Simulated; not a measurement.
# SiGe (zincblende [001] superlattice) (Pmma): a band-gap study from LDA to G0W0 at the band limit

Wanted: the gap of SiGe (zincblende [001] superlattice) (Pmma) by functionals, hybrids and G0W0, carried to the basis limit, with what remains uncertain.

Main program and level: unnamed code; density functionals, hybrids, G0W0, plane waves, PAW.

The structure was built from a prototype and need not be the compound's stable phase.

## Step 1: Set-up

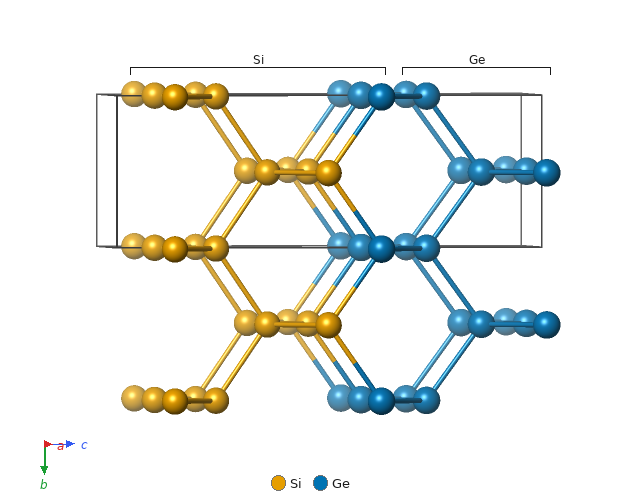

Start, viewed from the side, with the c axis across the page; silicon orange, germanium blue. 2×2×1 cells are drawn. Some periodic images of atoms are drawn too.

The structure was relaxed with LDA. The runs that relaxed it are not among those shown.

## Step 2: LDA bands

The cheap functional maps the bands first; the places of the edges decide which points the dearer methods must see.

This step: DFT, LDA, plane waves, PAW; PAW set soft_1.

input.yaml

```yaml
crystal:
  lattice:
    - [3.8958213876, 0.0, 0.0]
    - [0.0, 3.8984347482, 0.0]
    - [0.0, 0.0, 10.9794762345]
  atoms:
    - { symbol: Si, position: [0.0, 0.0, 0.0613606058] }
    - { symbol: Si, position: [0.5, 0.0, 0.1817705247] }
    - { symbol: Si, position: [0.5, 0.5, 0.3026502397] }
    - { symbol: Si, position: [0.0, 0.5, 0.4230418674] }
    - { symbol: Ge, position: [0.0, 0.0, 0.5476485349] }
    - { symbol: Ge, position: [0.5, 0.0, 0.6775725866] }
    - { symbol: Ge, position: [0.5, 0.5, 0.8067994173] }
    - { symbol: Ge, position: [0.0, 0.5, 0.9367471932] }
kpoints:
  mp_grid: { grid: [6, 6, 2] }
  band_path:
    path:
      - [[0.0, 0.0, 0.0], [0.5, 0.0, 0.0], [0.5, 0.5, 0.0], [0.0, 0.5, 0.0], [0.0, 0.0, 0.0], [0.0, 0.0, 0.5], [0.5, 0.0, 0.5], [0.5, 0.5, 0.5], [0.0, 0.5, 0.5], [0.0, 0.0, 0.5]]
      - [[0.5, 0.0, 0.0], [0.5, 0.0, 0.5]]
      - [[0.0, 0.5, 0.0], [0.0, 0.5, 0.5]]
      - [[0.5, 0.5, 0.0], [0.5, 0.5, 0.5]]
    npoints: 10
hamiltonian:
  xc: lda
  pseudopotentials: { kind: paw, paw: { folder: soft_1 }, xc_functional: pbe }
scf:
  occupations: { method: fermi_dirac, width: 0.02 }
  n_extra_bands: 6
output:
  eigenvalues: true
  write_density: true
  write_potential: true
  elf: true
  volumetric_format: npy
```

On the command line:

```console
dft run input.yaml --threads 3 --pin off --max-ram 92160MiB --backend cuda --events-out ev --progress --plain --runs-dir out --devices 1 --max-vram 13GiB
```

Numbers of over 12 decimals in the logs are rounded to 6 here.

Output:

```text
Warning: at least one further symmetry operation maps every atom of the structure, as the run holds it, onto an atom to within 2.57e-5 (fractional), and is not used: no operation is sought that the atoms, as the run holds them, miss by more than 2.00e-5, twice crystal.symmetry.tolerance (1.0e-5). The run uses 4 unitary operations. The run imposes no operation that its atoms and lattice do not hold. Figures that only  [...]
scf.n_extra_bands = 6 over 36 filled bands (N_el = 72.0): the run solves 42 bands
GPUs: using 1 of 1 available (devices: 1).
Engine: dft, x86_64-unknown-linux-gnu
Pseudopotentials: kind: paw
Pseudopotential: Si, paw, valence charge 4, recommended cutoff 420 eV (normal), soft_1/Si.paw
Pseudopotential: Ge, paw, valence charge 14, recommended cutoff 420 eV (normal), soft_1/Ge.paw
Functional definition: SPW92
  exchange = slater_x
  correlation = pw_c
device memory: the entry about to start is reckoned to put 2.7 GiB on a device that reports 59.8 GiB free (of which the cap on the GPU budget leaves the run 13.0 GiB)
GPU FFT provider: cuFFT
GPU libraries: cuBLAS 13.8.2, cuFFT 12.4.0, cuSOLVER 12.3.4
Crystal: 8 atoms, lattice volume = 166.752 Å³
Basis set: ecut = 420 eV, 3325 PW (Γ)
Bands: 42, of which v1, the nominal top of the filled ones, is band 36 counted from 1 (35 counted from 0)
Symmetry: 4 space group operations
Space group: Pmm2 (ITA 25), of the structure as read, at distance tolerance 5.5e-5 Å
k-points: 32 of 72
Non-local potential: Si, projectors of the file, l = 0: 2, l = 1: 2, l = 2: 1
Non-local potential: Ge, projectors of the file, l = 0: 2, l = 1: 2, l = 2: 3, l = 3: 1
PAW form: soft (Blöchl's): semilocal exchange-correlation on the pseudo side does not see the compensation charge
PAW frozen core: Si, regenerated for the run's functional, and the local potential with it (the file was generated under x = pbe(κ = 0.804, μ = 0.219515), c = pbe(β = 0.066725))
PAW frozen core: Ge, regenerated for the run's functional, and the local potential with it (the file was generated under x = pbe(κ = 0.804, μ = 0.219515), c = pbe(β = 0.066725))
PAW one-centre angular grid: Si, 110 points (default); XC on 64 Gauss nodes
PAW one-centre angular grid: Ge, 590 points (default); XC on 64 Gauss nodes
Initial density: superposition of atomic densities (chi_scale 0.1, normalization cell, long waves kept (reshape's long-wave potential 0.36 eV rms))
Initial wavefunctions: pseudopotential atomic-orbital guess
GPU buffer pool allocated for 54675 grid points (all kernels)
GPU transforms: local potential and band sums: pruned to the plane-wave sphere, on 27×27×75
Functional: x = slater, c = lda
SCF iter   1: F=—  HF=-19298.427236 eV  |F-HF|=—  |Δ(HF+E_count)|=         —  Δρ=4.24e-2  dr2=4.31e0  ethr=3.10e-3  ⟨swp⟩=8.6  Hψ=6074  notcnv=0
preconditioner: auto → Resta (q_TF=auto, 2.372 Å⁻¹)  ε∞=2.9  [insulator: Δε(μ)=0.096 eV  Ē_g=17.913 eV  σ=0.020 eV  W_gap=0.83  n_scr=48 (ndim 8)  ℏωp=24.4 eV  f_vac=0.000  D(μ)=0.25/eV (n_scr^D=0)  ε∞_Penn≈2.9]
SCF iter   2: F=—  HF=-19297.665422 eV  |F-HF|=—  |Δ(HF+E_count)|=   7.62e-1  Δρ=2.37e-2  dr2=1.07e0  ethr=3.10e-3  ⟨swp⟩=3.8  Hψ=2081  notcnv=0
SCF iter   3: F=—  HF=-19297.449146 eV  |F-HF|=—  |Δ(HF+E_count)|=   2.16e-1  Δρ=1.07e-2  dr2=2.58e-1  ethr=1.49e-3  ⟨swp⟩=3.1  Hψ=1939  notcnv=0
SCF iter   4: F=—  HF=-19297.391154 eV  |F-HF|=—  |Δ(HF+E_count)|=   5.80e-2  Δρ=1.53e-3  dr2=2.73e-3  ethr=3.58e-4  ⟨swp⟩=3.7  Hψ=2509  notcnv=0
SCF iter   5: F=—  HF=-19297.390433 eV  |F-HF|=—  |Δ(HF+E_count)|=   7.22e-4  Δρ=6.74e-4  dr2=5.60e-4  ethr=3.79e-6  ⟨swp⟩=2.1  Hψ=2944  notcnv=0
SCF iter   6: F=—  HF=-19297.390385 eV  |F-HF|=—  |Δ(HF+E_count)|=   4.74e-5  Δρ=2.56e-4  dr2=1.06e-4  ethr=7.77e-7  ⟨swp⟩=2.0  Hψ=1984  notcnv=0
SCF iter   7: F=—  HF=-19297.390371 eV  |F-HF|=—  |Δ(HF+E_count)|=   1.36e-5  Δρ=5.99e-5  dr2=6.66e-6  ethr=1.47e-7  ⟨swp⟩=2.0  Hψ=2428  notcnv=0
SCF iter   8: F=—  HF=-19297.390428 eV  |F-HF|=—  |Δ(HF+E_count)|=   5.69e-5  Δρ=1.15e-5  dr2=2.16e-7  ethr=9.25e-9  ⟨swp⟩=2.0  Hψ=2494  notcnv=0
SCF iter   9: F=-19297.390428 eV  HF=-19297.390428 eV  |F-HF|=4.48e-8  |Δ(HF+E_count)|=   1.28e-7  Δρ=2.85e-6  dr2=2.74e-8  ethr=1.39e-10  ⟨swp⟩=4.7  Hψ=4670  notcnv=0
SCF 1 converged in 9 iterations: F = -19297.390428 eV  dr2 = 2.74e-8
[...]
device memory: the entry about to start is reckoned to put 2.6 GiB on a device that reports 61.1 GiB free (of which the cap on the GPU budget leaves the run 13.0 GiB)
NSCF: frozen V_eff on 124 k-points
SCF converged after 9 iterations
Free energy (F): -19297.390428 eV
Harris-Foulkes:  -19297.390428 eV  (|F-HF|=4.48e-8)
Internal energy: -19297.390399 eV  (E = F + TS)
E sigma→0 (E₀):  -19297.390414 eV
Entropy (-TS):   -0.000029 eV (-0.004 meV/atom)
Fermi energy:    7.635939 eV
--- Per-component energies (eV) ---
  E_band       = -618.469677
  E_kinetic    = 538.352169
  E_local      = -13127.959639  (includes V_loc(G=0)·N_el)
  E_nonlocal   = 980.901032
  E_hartree    = 6319.500763
  E_xc         = -510.780917
  E_vxc        = -456.207183  (∫ρ·V_xc dr)
  E_paw        = -9679.681743  (= ΣΔE_a)
  E_vpaw       = -1192.551118  (= ΣTr[D̂ρ^β])
  E_aug_tail   = 0.000223  (compensation charges beyond the density's cutoff)
  E_ewald      = -3825.692915
  E_core_change = 7.970629  (= ΣΔE_core)
  E_smearing   = -0.000029  (= −TS)
  E_closure    = 0.000000  (closes the sum)
  Σ components = -19297.390428   (vs F -19297.390428, Δ=0.00e0)
--- Band table (eV; the first three rows and the last of 32) ---
  k-point 0: bands = [... 32 lower, 5.5155, 7.4683, 7.4900, 7.5188, 7.8342, 7.9438, 8.4513, 8.6616, ... 2 higher]
  k-point 1: bands = [... 32 lower, 6.4508, 6.4653, 6.7426, 6.7962, 7.7478, 7.8940, 8.9117, 8.9748, ... 2 higher]
  k-point 2: bands = [... 32 lower, 5.6672, 5.7068, 6.5508, 7.3762, 8.1440, 9.1554, 9.4215, 9.6950, ... 2 higher]
  k-point 31: bands = [... 32 lower, 3.9757, 3.9757, 3.9800, 3.9800, 9.0793, 9.0793, 9.2363, 9.2364, ... 2 higher]
```

The job ended after 9.7 s (1 × NVIDIA H100 80GB HBM3 (shared by 6 runs) with 3 threads of AMD EPYC 7R13 (Zen 3), shared host; peak memory 0.96 GiB; 6.8 s of CPU time).

Reading the cycles: dr2 is the Hartree energy of the density residual (eV), the measure of convergence; HF is the Harris–Foulkes estimate of the energy, which meets the free energy F at convergence.

This step gave:

| Item | Value |
| --- | --- |
| filled bands | 36 |
| gap | 0.2290 eV |
| valence top at | Γ |
| conduction bottom at | Z |
| least direct gap | 0.3153 eV |

The gap is indirect, with the least direct gap 0.09 eV higher.

The electronic bands at the labelled points (eV, zero at the top of the highest nominally filled band):

| point | band 33 | band 34 | band 35 | band 36 | band 37 | band 38 | band 39 | band 40 |
| --- | --- | --- | --- | --- | --- | --- | --- | --- |
| Γ | -2.00 | -0.05 | -0.03 | 0.00 | 0.32 | 0.42 | 0.93 | 1.14 |
| X | -1.41 | -1.36 | -1.35 | -1.13 | 0.72 | 0.77 | 2.00 | 2.14 |
| S | -3.07 | -3.07 | -3.06 | -3.06 | 0.57 | 0.57 | 0.57 | 0.57 |
| Y | -1.36 | -1.36 | -1.14 | -1.14 | 0.76 | 0.76 | 2.00 | 2.00 |
| Γ | -2.00 | -0.05 | -0.03 | 0.00 | 0.32 | 0.42 | 0.93 | 1.14 |
| Z | -1.07 | -1.05 | -0.78 | -0.72 | 0.23 | 0.38 | 1.39 | 1.46 |
| U | -1.76 | -1.50 | -1.45 | -1.14 | 1.73 | 1.73 | 1.75 | 1.92 |
| R | -3.54 | -3.54 | -3.54 | -3.54 | 1.56 | 1.56 | 1.72 | 1.72 |
| T | -1.75 | -1.75 | -1.15 | -1.15 | 1.68 | 1.68 | 1.84 | 1.84 |
| Z | -1.07 | -1.05 | -0.78 | -0.72 | 0.23 | 0.38 | 1.39 | 1.46 |
| jump to X | -1.41 | -1.36 | -1.35 | -1.13 | 0.72 | 0.77 | 2.00 | 2.14 |
| U | -1.76 | -1.50 | -1.45 | -1.14 | 1.73 | 1.73 | 1.75 | 1.92 |
| jump to Y | -1.36 | -1.36 | -1.14 | -1.14 | 0.76 | 0.76 | 2.00 | 2.00 |
| T | -1.75 | -1.75 | -1.15 | -1.15 | 1.68 | 1.68 | 1.84 | 1.84 |
| jump to S | -3.07 | -3.07 | -3.06 | -3.06 | 0.57 | 0.57 | 0.57 | 0.57 |
| R | -3.54 | -3.54 | -3.54 | -3.54 | 1.56 | 1.56 | 1.72 | 1.72 |

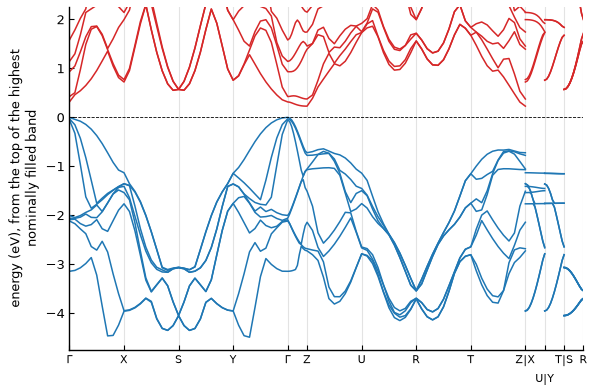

Electronic bands along the path; lines of filled and empty bands in two colours.

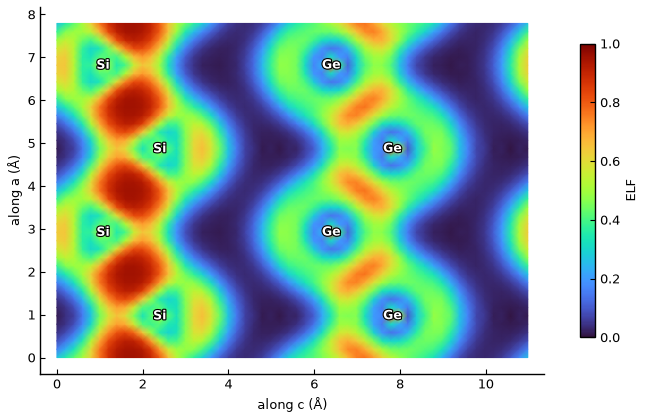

ELF in the ca plane at fractional y = 0.000, with atoms of Si and Ge within 0.2 Å of it. It is the smooth field of the valence electrons, not physical close to the nuclei. The map starts off the cell's origin, so that atoms lie inside it.

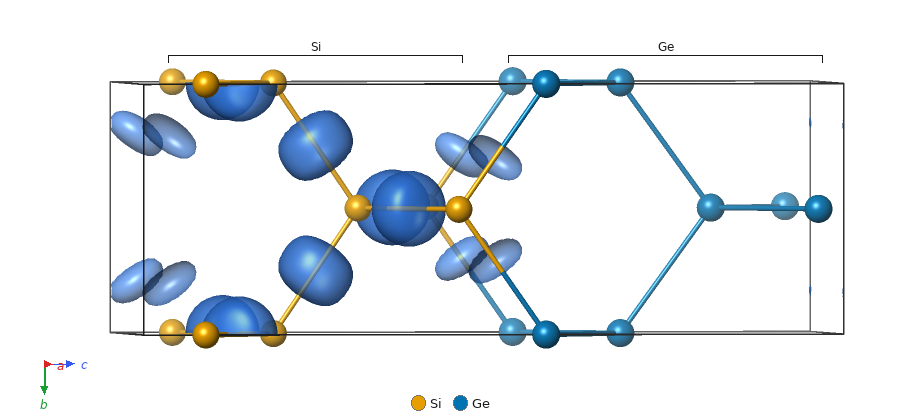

Surface of ELF = 0.85.

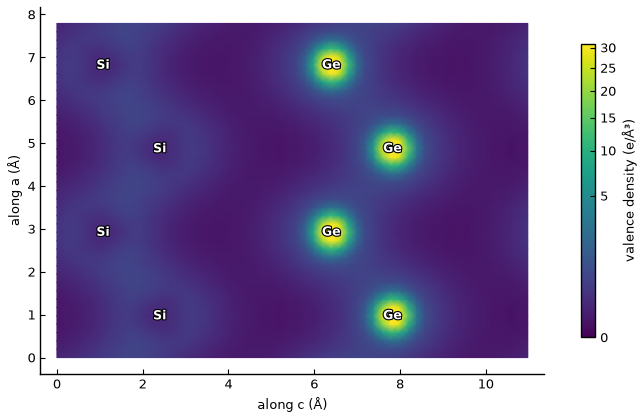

Valence density in the ca plane at fractional y = 0.000, with atoms of Si and Ge within 0.2 Å of it. It is the smooth field of the valence electrons, not physical close to the nuclei. The map starts off the cell's origin, so that atoms lie inside it. The colour scale is stretched toward low values.

## Step 3: LDA+SOC

The many-body steps leave out spin-orbit coupling, so its effect is taken from a two-component run, with twice the bands.

This step: DFT, LDA with spin-orbit coupling, plane waves, PAW; PAW set soft_1.

input.yaml, the sections that differ from step 2:

```yaml
kpoints:
  mp_grid: { grid: [6, 6, 2] }
  band_path:
    path:
      - [0.0, 0.0, 0.0]
      - [0.5, 0.0, 0.0]
      - [0.5, 0.5, 0.0]
      - [0.0, 0.5, 0.0]
      - [0.0, 0.0, 0.5]
      - [0.5, 0.0, 0.5]
      - [0.5, 0.5, 0.5]
      - [0.0, 0.5, 0.5]
    npoints: 1
hamiltonian:
  xc: lda
  pseudopotentials: { kind: paw_fr, paw: { folder: soft_1 }, xc_functional: pbe }
scf:
  occupations: { method: fermi_dirac, width: 0.02 }
  n_extra_bands: 12
magnetization:
  noncollinear: true
  spin_orbit: true
# crystal, output: as in step 2
```

Output:

```text
[...]
GPUs: using 1 of 1 available (devices: 1).
[...]
non-collinear run that drives no moment, with spin-orbit: no starting moment large enough to seed its density (crystal.atoms[].spin), no starting occupations that ask for one, no magnetisation constraint and no magnetic field, so the semilocal B_xc is pinned to zero
[...]
GPU FFT provider: cuFFT
[...]
k-point 0: bands = [... 68 lower, 7.5408, 7.5408, 7.5735, 7.5735, 7.8337, 7.8337, 7.9434, 7.9434, ... 8 higher]
  k-point 1: bands = [... 68 lower, 6.7128, 6.7128, 6.8302, 6.8302, 7.7474, 7.7474, 7.8936, 7.8936, ... 8 higher]
  k-point 2: bands = [... 68 lower, 6.5474, 6.5474, 7.3786, 7.3786, 8.1435, 8.1435, 9.1545, 9.1545, ... 8 higher]
  k-point 31: bands = [... 68 lower, 4.0061, 4.0061, 4.0061, 4.0061, 9.0754, 9.0754, 9.0755, 9.0755, ... 8 higher]
[key lines of the parts left out:]
SCF converged after 9 iterations
Magnetization: |M| = 0.0000 μB,  M = (+0.0000, +0.0000, +0.0000) μB
Free energy (F): -19297.762751 eV
Fermi energy:    7.662151 eV
```

The job ended after 14 s (1 × NVIDIA H100 80GB HBM3 (shared by 6 runs) with 3 threads; peak memory 1.3 GiB; 26 s of CPU time).

Numbers from this step:

```
gap                  : 0.1739 eV
valence top at       : Γ
conduction bottom at : Z
least direct gap     : 0.2602 eV
```

The gap stands −0.06 eV against LDA.

## Step 4: HSE06

The screened hybrid is the usual rung above semilocal functionals: a quarter of exact exchange, cut off beyond a few ångström.

This step: DFT, HSE06, plane waves, PAW; PAW set soft_1.

Changes to input.yaml since step 3:

```diff
@@ -15,3 +15,3 @@
 kpoints:
-  mp_grid: { grid: [6, 6, 2] }
+  mp_grid: { grid: [4, 4, 2] }
   band_path:
@@ -28,15 +28,8 @@
 hamiltonian:
-  xc: lda
-  pseudopotentials: { kind: paw_fr, paw: { folder: soft_1 }, xc_functional: pbe }
+  xc: hse06
+  pseudopotentials: { kind: paw, paw: { folder: soft_1 } }
 scf:
-  occupations: { method: fermi_dirac, width: 0.02 }
-  n_extra_bands: 12
-magnetization:
-  noncollinear: true
-  spin_orbit: true
+  occupations: { method: fixed }
+  n_extra_bands: 6
 output:
   eigenvalues: true
-  write_density: true
-  write_potential: true
-  elf: true
-  volumetric_format: npy
```

Output:

```text
[...]
GPUs: using 1 of 1 available (devices: 1).
[...]
davidson cushion auto → on  (no smearing: the cushion is to keep the highest requested band from converging to the state above it; pin scf.eigensolver.cushion to override)
[...]
GPU FFT provider: cuFFT
GPU libraries: cuBLAS 13.8.2, cuFFT 12.4.0, cuSOLVER 12.3.4
Crystal: 8 atoms, lattice volume = 166.752 Å³
Basis set: ecut = 420 eV, 3325 PW (Γ)
[...]
E sigma→0 (E₀):  -19728.246977 eV
Fermi energy:    7.443656 eV
[...]
--- Band table (eV; the first three rows and the last of 18) ---
  k-point 0: bands = [... 32 lower, 5.2726, 7.4046, 7.4123, 7.4437, 8.4082, 8.5132, 9.0619, 9.2556, ... 2 higher]
  k-point 1: bands = [... 32 lower, 6.2824, 6.3112, 6.6297, 6.7081, 8.3142, 8.4515, 9.5601, 9.6209, ... 2 higher]
  k-point 2: bands = [... 32 lower, 5.4330, 5.5886, 5.6221, 7.0837, 9.0240, 10.0277, 10.1917, 10.6435, ... 2 higher]
  k-point 17: bands = [... 32 lower, 3.6142, 3.6144, 3.6273, 3.6274, 9.7088, 9.7089, 9.8652, 9.8652, ... 2 higher]
[key lines of the parts left out:]
Free energy (F): -19728.246977 eV
```

Elapsed: 28 s, on 1 × NVIDIA H100 80GB HBM3 (shared by 6 runs) with 3 threads; peak memory 1.3 GiB.

Numbers from this step:

```
gap                  : 0.8706 eV
valence top at       : Γ
conduction bottom at : Z
least direct gap     : 0.9645 eV
```

The gap stands +0.64 eV against LDA.

## Step 5: G0W0, 6×6×2 mesh, 141 empty bands, screening to 52 eV, PAW set soft_1 files

G0W0 replaces the xc potential by the self-energy, built once from these orbitals. Only a window of levels is corrected, while the sums run over the empty bands that the input names. This step takes PAW set soft_1 files.

This step: G0W0 on LDA, plane waves, PAW; PAW set soft_1.

input.yaml

```yaml
crystal:
  lattice:
    - [3.8958213876, 0.0, 0.0]
    - [0.0, 3.8984347482, 0.0]
    - [0.0, 0.0, 10.9794762345]
  atoms:
    - { symbol: Si, position: [0.0, 0.0, 0.0613606058] }
    - { symbol: Si, position: [0.5, 0.0, 0.1817705247] }
    - { symbol: Si, position: [0.5, 0.5, 0.3026502397] }
    - { symbol: Si, position: [0.0, 0.5, 0.4230418674] }
    - { symbol: Ge, position: [0.0, 0.0, 0.5476485349] }
    - { symbol: Ge, position: [0.5, 0.0, 0.6775725866] }
    - { symbol: Ge, position: [0.5, 0.5, 0.8067994173] }
    - { symbol: Ge, position: [0.0, 0.5, 0.9367471932] }
kpoints:
  mp_grid: { grid: [6, 6, 2] }
hamiltonian:
  xc: lda
  pseudopotentials: { kind: paw, paw: { folder: soft_1 }, xc_functional: pbe }
scf:
  occupations: { method: fixed }
gw:
  n_empty_bands: 141
  ecut_chi: 52
  qp_bands: [v2, c2]
  qp_kpoints: band_edges
  screening: { model: contour_deformation }
```

Output:

```text
[...]
GPUs: using 1 of 1 available (devices: 1).
[...]
GPU FFT provider: cuFFT
GPU libraries: cuBLAS 13.8.2, cuFFT 12.4.0, cuSOLVER 12.3.4
Crystal: 8 atoms, lattice volume = 166.752 Å³
Basis set: ecut = 420 eV, 3325 PW (Γ)
Bands: 44, of which v1, the nominal top of the filled ones, is band 36 counted from 1 (35 counted from 0)
Symmetry: 4 space group operations
[...]
k-points: 32 of 72
[...]
1    38      7.8940    -6.9404    -3.4526   -10.8272  0.7762     8.3301     8.3282  root
[...]
30    35      4.4563   -15.0195     2.2217   -12.8131  0.7347     4.4715     4.4715  root
    30    36      4.4563   -15.0195     2.2217   -12.8131  0.7347     4.4715     4.4715  root
    30    37      8.0896    -6.9227    -3.4996   -10.8638  0.7800     8.5330     8.5310  root
    30    38      8.0896    -6.9227    -3.4996   -10.8638  0.7800     8.5330     8.5310  root
[key lines of the parts left out:]
SCF converged after 9 iterations
Free energy (F): -19297.390424 eV
Fermi energy:    7.518838 eV
```

The job ended after 56 s (1 × NVIDIA H100 80GB HBM3 (shared by 6 runs) with 3 threads; peak memory 1.5 GiB).

This step gave:

- bands summed: 177
- RPA ε∞ on this mesh (eigenvalues): 16.07, 18.83, 19.42
- plane waves in the screening matrix: 153
- G0W0 gap on the mesh: 0.4504 eV
- k of the valence top: 0, 0, 0
- k of the conduction bottom: 0, 0, -0.5
- starting gap on the mesh: 0.2289 eV
- least direct G0W0 gap on the computed points: 0.5302 eV

The gap on the mesh goes from 0.23 eV to 0.45 eV, a correction of +0.22 eV. Between the two edge states, bare exchange in place of the xc potential would open the gap by 4.72 eV, and correlation takes back 4.50 eV.

(Continued in part 2 of 2.)

[Paths, hosts, dates, memory and timing lines, banners, echoed tables and standing remarks are left out of the program output.]

[Logs are printed without paths, hosts, clocks, repeated set-up lines and the standing remarks that a program may print on its own settings, such as how far it seeks lower states.]

[Runs of the session that timed out or met a known fault of the program may be left out.]

[Cells called generated may have been cut or substituted from an entry of the Crystallography Open Database or the Materials Project.]

[Hosts, paths, dates, database ids (printed as entryN), source tags and the programs' standing remarks are cut or masked in the printed files.]
